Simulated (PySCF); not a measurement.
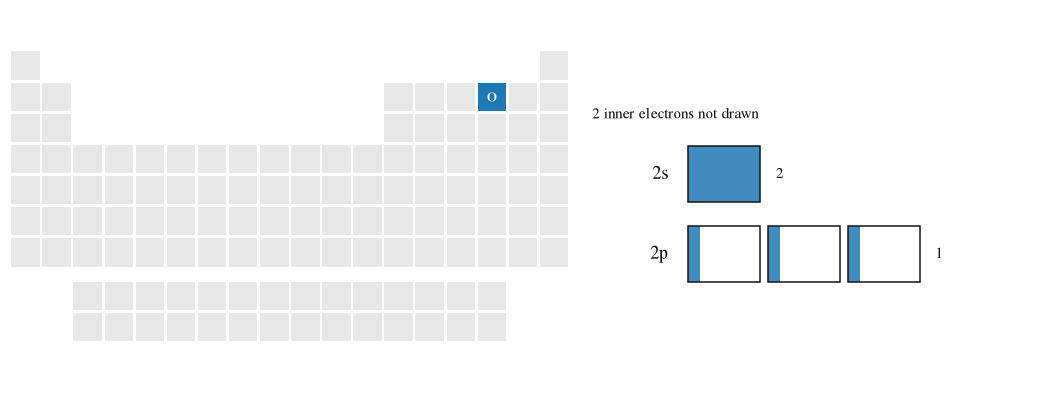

**Figure 1.** Left, the place of oxygen in the periodic table; right, the outer shells of the nominal configuration: a box for each of the 2l + 1 orbitals, shaded by the share of the shell that is filled, with the electron count at the right.

## Atomic calculation, with input and output: O³⁺

O³⁺, configuration 1s2 2s2 2p1, multiplicity 2. Computed at this level: unrestricted M06, dyall-acv3z, non-relativistic, point nucleus (PySCF).

### Summary

```tsv
quantity	value
outcome	converged
total energy	−71.223401 hartree
kinetic energy	71.096396 hartree
⟨S²⟩	0.751
⟨L²⟩	2.00
SCF iterations	5
hardware	1 CPU thread, shared host
CPU time	2.1 s (integrals apart)
```

### Input
```python
from pyscf import gto, scf, dft, mp, cc
import basis_set_exchange as bse
mol = gto.M(atom="O 0 0 0", charge=3, spin=1, symmetry="D2h",
            basis=gto.basis.parse(bse.get_basis("dyall-acv3z", elements=["O"], fmt="nwchem")))
mf = dft.UKS(mol, xc="M06")
mf.irrep_nelec = {'Ag': (2, 2), 'B2u': (1, 0)}
mf.kernel()
```

The script is an equivalent of what the driver set up; the driver started from orbitals of its own, so the log can be shorter than this script's would be, and it computed the properties (radii, ⟨L²⟩, response) afterwards. It held the occupations shell by shell, which the script's counts by irreducible representation don't always enforce.

### Log (extracts)
```
damping factor = 0
level_shift factor = 0
DIIS = <class 'pyscf.scf.diis.CDIIS'>
diis_start_cycle = 1
diis_space = 10
diis_damp = 0
SCF conv_tol = 1e-09
SCF conv_tol_grad = None
number electrons alpha = 3  beta = 2
XC functionals = M06
    Y. Zhao and D. G. Truhlar.,  Theor. Chem. Acc. 120, 215 (2008)
    Y. Zhao and D. G. Truhlar.,  Theor. Chem. Acc. 120, 215 (2008)
cycle= 1 E= -71.2233788790462  delta_E= -0.0043  |g|= 0.237  |ddm|= 0.0428
cycle= 2 E= -71.2234003100035  delta_E= -2.14e-05  |g|= 0.0225  |ddm|= 0.00637
cycle= 3 E= -71.2234005504794  delta_E= -2.4e-07  |g|= 0.00165  |ddm|= 0.000345
cycle= 4 E= -71.2234005516311  delta_E= -1.15e-09  |g|= 4.45e-05  |ddm|= 5.92e-05
cycle= 5 E= -71.2234005516458  delta_E= -1.47e-11  |g|= 4.6e-06  |ddm|= 3.75e-06
converged SCF energy = -71.2234005516458  <S^2> = 0.75069022  2S+1 = 2.0006901
```

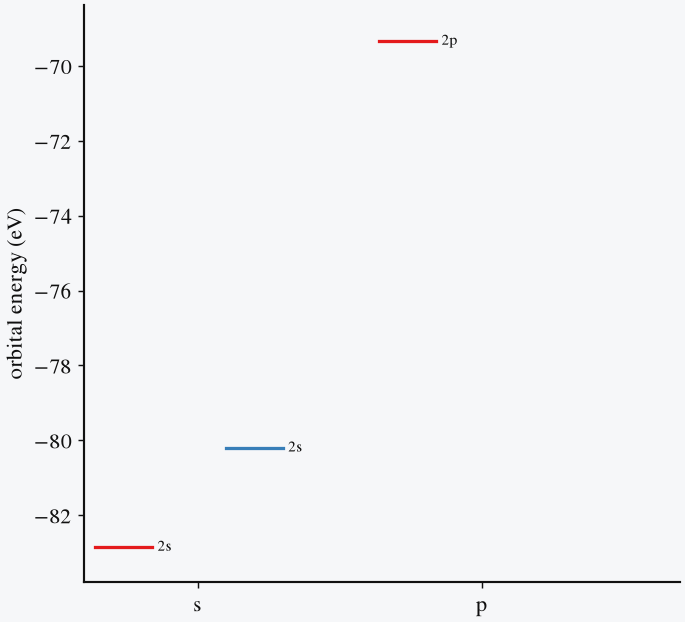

**Figure 2.** Orbital energies of the mean field, from the top down to −82.8 eV, by angular momentum, α spin at the left of each column and β at the right; ×n counts the orbitals under one label. The highest filled orbital is 2p α at −69.3 eV, the lowest empty one p α at −62.1 eV.

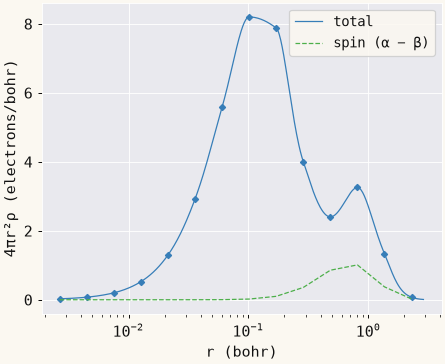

**Figure 3.** Spherically averaged radial density 4πr²ρ of the mean field and its spin part; markers are the stored points, which are sparse, and the line is a monotone interpolation between them. The largest stored value is 8.20 electrons/bohr at r = 0.10 bohr. Root-mean-square radii of the shells: 1s 0.231, 2p 1.00, 2s 1.06 bohr.
